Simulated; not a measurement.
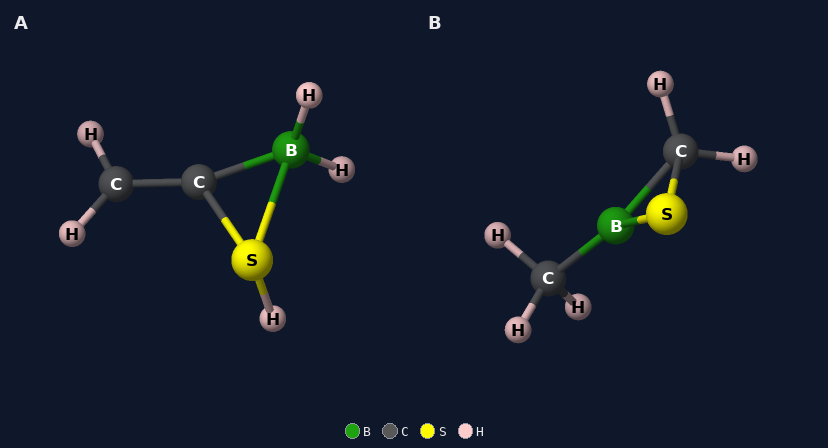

2 stationary structures of one formula. Geometries: PBE-D4/def2-SVP. Electronic energies: PBE-D4/def2-SVP, without zero-point energy. No frequency run is at hand to confirm each as a minimum. Each is one conformer, not always the lowest.

**Rank them by energy, lowest first.**

B is lowest; A lies 38.1 kcal/mol above it.

Of two timed runs behind this (inputs of 9 atoms), the shorter took 15 s of wall time and the longer 36 s, on 2 threads of Intel Xeon Platinum 8259CL. The hosts were shared, and the program was a development build.
